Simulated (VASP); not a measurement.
# How biaxial strain in the (001) plane changes SiC (F-43m)

Wanted: the response of SiC to biaxial strain in the (001) plane, as a table, with a fit that predicts a row left out.

Method: LDA; plane waves and PAW (Si, C), in the first sound run; inputs show where later runs differ, in VASP 6.6.1.

### Step 1. The structure

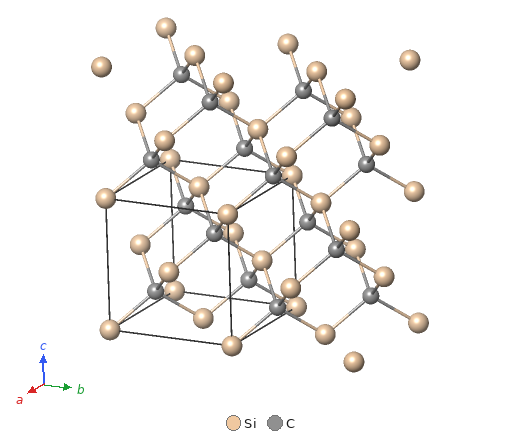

The cell as given, slightly off an axis (silicon light orange, carbon grey). 1×2×2 cells are drawn. This picture shows the conventional cell, with its axes. Bonds to atoms that aren't drawn are left out. Some periodic images of atoms are drawn too.

As a file:

```cif
data_structure
_symmetry_space_group_name_H-M 'P 1'
_symmetry_Int_Tables_number 1
_cell_length_a 3.0830
_cell_length_b 3.0830
_cell_length_c 3.0830
_cell_angle_alpha 60.000
_cell_angle_beta 60.000
_cell_angle_gamma 60.000
_cell_volume 20.72
loop_
_atom_site_label
_atom_site_type_symbol
_atom_site_fract_x
_atom_site_fract_y
_atom_site_fract_z
_atom_site_occupancy
Si1 Si 0.00000 0.00000 0.00000 1
C2 C 0.25000 0.25000 0.25000 1
```

### Step 2. Relax the crystal, LDA

The series starts from the cell that this level prefers, so that zero strain is near zero stress.

This step took 2 runs in a row; the last is shown.

Level: LDA; plane waves and PAW (Si, C).

INCAR reads:

```
SYSTEM = SiC
PREC = Accurate
ENCUT = 600
EDIFF = 1E-07
NELM = 120
ISMEAR = 0
SIGMA = 0.02
LREAL = .FALSE.
ALGO = Normal
GGA = CA
NBANDS = 10
LORBIT = 11
LWAVE = .FALSE.
LCHARG = .FALSE.
KPAR = 16
IBRION = 2
NSW = 40
ISIF = 3
EDIFFG = -0.005
POTIM = 0.4
```

POSCAR reads:

```
SiC
1.0
    0.0000000000      2.1652404209      2.1652404209
    2.1652404209      0.0000000000      2.1652404209
    2.1652404209      2.1652404209      0.0000000000
Si C
1 1
Direct
    0.0000000000      0.0000000000      0.0000000000
    0.2500000000      0.2500000000      0.2500000000
```

KPOINTS reads:

```
Automatic mesh
0
Gamma
12 12 12
0 0 0
```

Potentials, in the order of the species: Si and C (LDA family, release 64).

On the command line:

```
mpirun -np 16 vasp_std
```

Output:

```text
[banner, memory and clock lines left out]
running   16 mpi-ranks, on    1 nodes
[...]
|                                                                             |
|           W    W    AA    RRRRR   N    N  II  N    N   GGGG   !!!           |
|           W    W   A  A   R    R  NN   N  II  NN   N  G    G  !!!           |
|           W    W  A    A  R    R  N N  N  II  N N  N  G       !!!           |
|           W WW W  AAAAAA  RRRRR   N  N N  II  N  N N  G  GGG   !            |
|           WW  WW  A    A  R   R   N   NN  II  N   NN  G    G                |
|           W    W  A    A  R    R  N    N  II  N    N   GGGG   !!!           |
|                                                                             |
|     For optimal performance we recommend to set                             |
|       NCORE = 2 up to number-of-cores-per-socket                            |
|     NCORE specifies how many cores store one orbital (NPAR=cpu/NCORE).      |
|     This setting can greatly improve the performance of VASP for DFT.       |
[...]
|     Unfortunately you need to use the default for GW and RPA                |
|     calculations (for HF NCORE is supported but not extensively tested      |
|     yet).                                                                   |
|                                                                             |

 LDA part: xc-table for (Slater(with rela. corr.)+CA(PZ))
 , standard interpolation
 POSCAR, INCAR and KPOINTS ok, starting setup
[...]
entering main loop
       N       E                     dE             d eps       ncg     rms          rms(c)
DAV:   1     0.408551955501E+01    0.40855E+01   -0.44454E+03  1504   0.771E+02
DAV:   2    -0.180102019773E+02   -0.22096E+02   -0.20958E+02  1842   0.117E+02
DAV:   3    -0.187329053029E+02   -0.72270E+00   -0.72107E+00  1674   0.186E+01
DAV:   4    -0.187365577239E+02   -0.36524E-02   -0.36521E-02  1648   0.166E+00
[...]
DAV:  11    -0.166448018268E+02   -0.42573E-06   -0.30540E-06  1718   0.119E-02    0.134E-02
DAV:  12    -0.166448016038E+02    0.22292E-06   -0.68107E-07  1496   0.428E-03    0.594E-04
DAV:  13    -0.166448016031E+02    0.74874E-09   -0.28133E-08   750   0.115E-03
   1 F= -.16644802E+02 E0= -.16644802E+02  d E =-.166448E+02
[...]
reached required accuracy - stopping structural energy minimisation
```

Run time: 1.4 s. Hardware: 16 MPI ranks of Intel Xeon 6975P-C (Granite Rapids), shared host; peak memory 2.1 GiB.

The logs omit lines about the potential files and the build; timing stands in the text.

From OUTCAR (step 2):

```text
  Total        0.0011091      0.0011091      0.0011091      0.0000000      0.0000000     -0.0000000
  in kB        0.0875247      0.0875247      0.0875247      0.0000000      0.0000000     -0.0000000
  external PRESSURE =       0.0875247 kB  Pullay stress =       0.0000000 kB

 POSITION                                       TOTAL-FORCE (eV/Angst)
 -----------------------------------------------------------------------------------
      0.00000      0.00000      0.00000         0.000000      0.000000     -0.000000
      1.08262      1.08262      1.08262        -0.000000     -0.000000      0.000000
 -----------------------------------------------------------------------------------
    total drift:                                0.000000      0.000000      0.000000

  FREE ENERGIE OF THE ION-ELECTRON SYSTEM (eV)
  ---------------------------------------------------
  free  energy   TOTEN  =       -16.6448016031 eV

  energy  without entropy=      -16.6448016031  energy(sigma->0) =      -16.64480160

 reached required accuracy - stopping structural energy minimisation

[... 3 further parts left out ...]
[key lines of the parts left out:]
E-fermi :   8.4189
```

Numbers from this step:

| Quantity | Value |
| --- | --- |
| energy(sigma→0) of the program | -16.6448 eV |
| stress, compression positive | xx, yy, zz 0.01, 0.01, 0.01 GPa |
| volume | 20.302 Å³ |
| ionic steps | 1 |

### Step 3. Strain along the normal, LDA

One member in full: the plane is strained by 1 %, and the strain along the normal is moved by secant steps until the normal stress is under 0.012 GPa or five steps are spent; the atoms relax at each step.

This step took 2 runs, each at a new trial strain with the atoms of the one before; the last is shown.

Level: LDA; plane waves and PAW (Si, C); cell typed or built by script.

Edit INCAR of step 2 so:

```diff
@@ -14,7 +14,7 @@
 LCHARG = .FALSE.
-KPAR = 16
-IBRION = 2
-NSW = 40
-ISIF = 3
-EDIFFG = -0.005
-POTIM = 0.4
+KPAR = 4
+IBRION = 1
+NSW = 25
+ISIF = 2
+EDIFFG = -0.004
+POTIM = 0.3
```

POSCAR reads:

```
SiC
1.0
    0.0000000000      2.1868928250      2.1497610190
    2.1868928250      0.0000000000      2.1497610190
    2.1868928250      2.1868928250      0.0000000000
Si C
1 1
Direct
    0.0000000000      0.0000000000      0.0000000000
    0.2500000000      0.2500000000      0.2500000000
```

KPOINTS is that of step 2.

On the command line:

```
mpirun -np 4 vasp_std
```

Output:

```text
[banner, memory and clock lines left out]
running    4 mpi-ranks, on    1 nodes
[...]
LDA part: xc-table for (Slater(with rela. corr.)+CA(PZ))
 , standard interpolation
 POSCAR, INCAR and KPOINTS ok, starting setup
[...]
entering main loop
       N       E                     dE             d eps       ncg     rms          rms(c)
DAV:   1     0.335920656577E+01    0.33592E+01   -0.44429E+03  3436   0.766E+02
DAV:   2    -0.180135648799E+02   -0.21373E+02   -0.20399E+02  4164   0.117E+02
DAV:   3    -0.186884171288E+02   -0.67485E+00   -0.67314E+00  3842   0.182E+01
DAV:   4    -0.186916283640E+02   -0.32112E-02   -0.32109E-02  3780   0.158E+00
[...]
DAV:  11    -0.166396082833E+02   -0.37226E-06   -0.34941E-06  3876   0.125E-02    0.129E-02
DAV:  12    -0.166396080560E+02    0.22733E-06   -0.66624E-07  3378   0.426E-03    0.662E-04
DAV:  13    -0.166396080550E+02    0.93542E-09   -0.27736E-08  1696   0.112E-03
   1 F= -.16639608E+02 E0= -.16639608E+02  d E =-.166396E+02
 BRION: g(F)=  0.406E-46 g(S)=  0.000E+00
 reached required accuracy - stopping structural energy minimisation
```

It took 3.8 s on 4 MPI ranks; peak memory 0.57 GiB.

Parts of OUTCAR (step 3):

```text
  Total       -0.5507132     -0.5507132      0.0009154      0.0000000      0.0000000      0.0000000
  in kB      -42.9102337    -42.9102337      0.0713245      0.0000000      0.0000000      0.0000000
  external PRESSURE =     -28.5830476 kB  Pullay stress =       0.0000000 kB

 POSITION                                       TOTAL-FORCE (eV/Angst)
 -----------------------------------------------------------------------------------
      0.00000      0.00000      0.00000         0.000000      0.000000      0.000000
      1.09345      1.09345      1.07488         0.000000      0.000000     -0.000000
 -----------------------------------------------------------------------------------
    total drift:                               -0.000000     -0.000000      0.000006

  FREE ENERGIE OF THE ION-ELECTRON SYSTEM (eV)
  ---------------------------------------------------
  free  energy   TOTEN  =       -16.6396080550 eV

  energy  without entropy=      -16.6396080550  energy(sigma->0) =      -16.63960806

[... 1 part as in an earlier step ...]

[... 3 further parts left out ...]
[key lines of the parts left out:]
E-fermi :   8.2871
```

This run gave:

- energy(sigma→0) of the program: -16.6396 eV
- stress, compression positive: xx, yy, zz -4.29, -4.29, 0.01 GPa
- ionic steps: 1

### Step 4. Band edges, HSE06

Short lines in KPOINTS_OPT sample the zone centre along and across the axis, for masses, and the other valleys.

Level: HSE06; plane waves and PAW (Si, C); cell typed or built by script.

INCAR reads:

```
SYSTEM = SiC
PREC = Accurate
ENCUT = 600
EDIFF = 1E-06
NELM = 100
ISMEAR = 0
SIGMA = 0.02
LREAL = .FALSE.
ALGO = Normal
LHFCALC = .TRUE.
AEXX = 0.25
GGA = PE
HFSCREEN = 0.2
LASPH = .TRUE.
NBANDS = 9
PRECFOCK = Fast
LWAVE = .FALSE.
LCHARG = .FALSE.
KPAR = 4
```

POSCAR is that of step 3.

KPOINTS reads:

```
Automatic mesh
0
Gamma
6 6 6
0 0 0
```

KPOINTS_OPT reads:

```
Line mode
6
Line-mode
Reciprocal
  0.00000000   0.00000000   0.00000000
  0.01710725   0.01710725   0.00000000

  0.00000000   0.00000000   0.00000000
 -0.00000000  -0.01740274  -0.01740274

  0.31000000   0.31000000   0.00000000
  0.50000000   0.50000000   0.00000000

  0.00000000   0.31000000   0.31000000
  0.00000000   0.50000000   0.50000000

  0.45000000   0.45000000   0.45000000
  0.50000000   0.50000000   0.50000000

  0.45000000   0.00000000   0.00000000
  0.50000000   0.00000000   0.00000000

  0.42500000   0.42500000   0.00000000
  0.42500000   0.44240274   0.01740274

  0.50000000   0.50000000   0.50000000
  0.48769440   0.51230560   0.50000000
```

On the command line:

```
mpirun -np 4 vasp_std
```

Output:

```text
[banner, memory and clock lines left out]
running    4 mpi-ranks, on    1 nodes
[...]
|                                                                             |
|               ----> ADVICE to this user running VASP <----                  |
|                                                                             |
|     You enforced a specific xc type in the INCAR file but a different       |
|     [... a line on the potential file left out ...]
|     I HOPE YOU KNOW WHAT YOU ARE DOING!                                     |
|                                                                             |

 LDA part: xc-table for (Slater+PW92), standard interpolation
 found WAVECAR, reading the header
 POSCAR, INCAR and KPOINTS ok, starting setup
[...]
reading WAVECAR
 the WAVECAR file was read successfully
 initial charge from wavefunction
 entering main loop
       N       E                     dE             d eps       ncg     rms          rms(c)
DAV:   1    -0.175324568921E+02   -0.17532E+02   -0.81398E-01   540   0.733E+00    0.426E+00
DAV:   2    -0.175344560805E+02   -0.19992E-02   -0.11754E-02   762   0.960E-01    0.277E+00
DAV:   3    -0.175328346934E+02    0.16214E-02   -0.16621E-03   730   0.229E-01    0.160E+00
DAV:   4    -0.175323970122E+02    0.43768E-03   -0.38298E-04   586   0.119E-01    0.893E-01
[...]
DAV:   8    -0.175321710552E+02    0.50280E-05   -0.16839E-06   488   0.119E-02    0.920E-02
DAV:   9    -0.175321694927E+02    0.15625E-05   -0.61409E-07   279   0.718E-03    0.527E-02
DAV:  10    -0.175321690485E+02    0.44423E-06   -0.26805E-07   276   0.503E-03
   1 F= -.17532169E+02 E0= -.17532169E+02  d E =-.248095E-30
 Start KPOINTS_OPT (optional k-point list driver)
k-point batch [1-30\48]
       N       E                     dE             ncg
DAV:   1     0.141238918352E+04   -0.52359E+04      548
DAV:   2     0.568277820189E+03   -0.84411E+03      817
DAV:   3     0.511994043723E+03   -0.56284E+02      609
DAV:   4     0.511655657707E+03   -0.33839E+00      690
DAV:   5     0.511652351748E+03   -0.33060E-02      678
DAV:   6     0.511652335666E+03   -0.16082E-04      740
DAV:   7     0.511652335577E+03   -0.88787E-07      684
k-point batch [31-48\48]
       N       E                     dE             ncg
DAV:   1     0.506190757679E+04   -0.61104E+04      340
DAV:   2     0.463985374712E+04   -0.42205E+03      435
DAV:   3     0.461747561070E+04   -0.22378E+02      384
DAV:   4     0.461732827950E+04   -0.14733E+00      451
DAV:   5     0.461732746469E+04   -0.81481E-03      418
DAV:   6     0.461732746230E+04   -0.23905E-05      458
DAV:   7     0.461732746229E+04   -0.86375E-08      394
```

It took 64 s on 4 MPI ranks; peak memory 1 GiB.

OUTCAR, selected parts (step 4):

```text
  LATTYP: Found a body centered tetragonal cell.
 ALAT       =     3.0927334926
 C/A-ratio  =     1.3902012729

 Subroutine GETGRP returns: Found  8 space group operations
 (whereof  8 operations were pure point group operations)

The static configuration has the point symmetry D_2d.

 Found     30 irreducible k-points:

   k-points           NKPTS =     30   k-points in BZ     NKDIM =    216   number of bands    NBANDS=      9

   dimension x,y,z NGX =    24 NGY =   24 NGZ =   28
   dimension x,y,z NGXF=    48 NGYF=   48 NGZF=   56

   ENCUT  =  600.0 eV  44.10 Ry    6.64 a.u.   6.12  6.12  6.18*2*pi/ulx,y,z

   NELECT =       8.0000    total number of electrons

  exchange ACFDT corr.  =         0.00000000  see jH, gK, PRB 81, 115126

 E-fermi :   7.9326

 k-point     1 :       0.0000    0.0000    0.0000
  band No.  band energies     occupation
      1      -9.3240      2.00000
      2       7.6598      2.00000
      3       7.6598      2.00000
      4       7.7769      2.00000
      5      15.3399      0.00000
      6      16.3276      0.00000
      7      16.3750      0.00000
      8      16.3750      0.00000
      9      23.4824      0.00000

 k-point     2 :       0.1667    0.0000    0.0000
  band No.  band energies     occupation
      1      -8.7354      2.00000
      2       5.1184      2.00000
      3       7.2827      2.00000
      4       7.4037      2.00000
      5      15.3732      0.00000
      6      16.9019      0.00000
      7      16.9361      0.00000
      8      17.5806      0.00000
      9      21.9868      0.00000

 POSITION                                       TOTAL-FORCE (eV/Angst)
 -----------------------------------------------------------------------------------
      0.00000      0.00000      0.00000        -0.000000     -0.000000     -0.000000
      1.09345      1.09345      1.07488         0.000000      0.000000      0.000000
 -----------------------------------------------------------------------------------
    total drift:                               -0.000001     -0.000001     -0.000000

  FREE ENERGIE OF THE ION-ELECTRON SYSTEM (eV)
  ---------------------------------------------------
  free  energy   TOTEN  =       -17.5321690485 eV

  energy  without entropy=      -17.5321690485  energy(sigma->0) =      -17.53216905

[... 1 part as in an earlier step ...]

[... 7 further parts left out ...]
```

Read from the output:

```
energy(sigma→0) of the program : -17.5322 eV
```

### Step 5. Band edges, LDA

Short lines in KPOINTS_OPT sample the zone centre along and across the axis, for masses, and the other valleys.

Level: LDA; plane waves and PAW (Si, C); cell typed or built by script.

INCAR reads:

```
SYSTEM = SiC
PREC = Accurate
ENCUT = 600
EDIFF = 1E-06
NELM = 100
ISMEAR = 0
SIGMA = 0.02
LREAL = .FALSE.
ALGO = Normal
GGA = CA
NBANDS = 9
LWAVE = .FALSE.
LCHARG = .FALSE.
KPAR = 4
```

POSCAR is that of step 4.

KPOINTS reads:

```
Automatic mesh
0
Gamma
9 9 9
0 0 0
```

KPOINTS_OPT is that of step 4.

On the command line:

```
mpirun -np 4 vasp_std
```

Output:

```text
[... set-up lines as in an earlier step ...]
 entering main loop
       N       E                     dE             d eps       ncg     rms          rms(c)
DAV:   1     0.453053581420E+01    0.45305E+01   -0.44437E+03  1382   0.851E+02
DAV:   2    -0.180640311564E+02   -0.22595E+02   -0.21093E+02  1843   0.118E+02
DAV:   3    -0.186890792147E+02   -0.62505E+00   -0.62420E+00  1579   0.193E+01
DAV:   4    -0.186915948547E+02   -0.25156E-02   -0.25155E-02  1750   0.148E+00
[...]
DAV:   9    -0.166391858594E+02    0.32977E-03   -0.14972E-03  1878   0.254E-01    0.931E-02
DAV:  10    -0.166391976368E+02   -0.11777E-04   -0.99365E-05  1433   0.719E-02    0.291E-02
DAV:  11    -0.166391978705E+02   -0.23372E-06   -0.40367E-06  1675   0.135E-02
   1 F= -.16639198E+02 E0= -.16639198E+02  d E =-.618445E-28
 Start KPOINTS_OPT (optional k-point list driver)
k-point batch [1-48\48]
       N       E                     dE             ncg
DAV:   1     0.268698855932E+04   -0.11381E+05      888
DAV:   2     0.154256079292E+04   -0.11444E+04     1287
DAV:   3     0.151944105915E+04   -0.23120E+02      988
DAV:   4     0.151935264016E+04   -0.88419E-01     1169
DAV:   5     0.151935227404E+04   -0.36613E-03      990
DAV:   6     0.151935227107E+04   -0.29645E-05     1195
DAV:   7     0.151935227105E+04   -0.17360E-07      820
```

Run time: 2.8 s. Hardware: 4 MPI ranks; peak memory 0.53 GiB.

[end of part 1 of 2]

[Lines on the potential files, build, host, timing and source positions are cut from VASP's logs without a mark.]

[Logs are printed without paths, hosts, clocks, repeated set-up lines and the standing remarks that a program may print on its own settings, such as how far it seeks lower states.]

[Hosts, paths, dates, database ids (printed as entryN), source tags and the programs' standing remarks are cut or masked in the printed files.]

[In band tables of VASP the shares of atoms and orbitals are scaled to a sum of 1 inside the atoms' spheres.]
